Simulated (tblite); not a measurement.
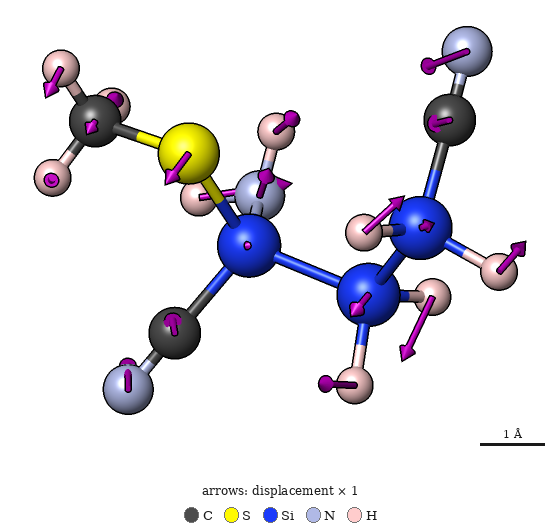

A relaxation of C3H9N3SSi3. The starting structure is drawn; purple arrows show the displacements, at their true length. The two geometries are superimposed by the best rigid fit.

A ball-and-stick model, seen at a tilt.

All numbers below come from GFN2-xTB geometry optimisation, gas phase (tblite). 

**What happened in the run?**

Over 291 geometry steps the energy falls by 0.897 eV. The atom that moves furthest after the best rigid fit is an H atom (1.51 Å). Largest moves by element: H 1.51 Å, N 1.49 Å, C 0.86 Å, S 0.71 Å, Si 0.64 Å. Some distances before and after: Si–Si 2.184 → 2.326 Å, Si–Si 2.211 → 2.331 Å, N–Si 1.822 → 1.724 Å, C–Si 1.808 → 1.870 Å. Among the angles between lasting bonds that change: Si–N–H 105.0° → 120.0°, Si–Si–H 107.5° → 118.4°, Si–Si–C 112.0° → 102.4°. Among other motions, groups turn about Si–Si by about 50°, Si–Si by about 25°.

Timing: the GFN2-xTB geometry optimisation behind this (19 atoms in its input) took 4.1 s on one thread of Arm Neoverse V1, with a peak memory of 0.17 GiB. The host was shared, so the time is rough.
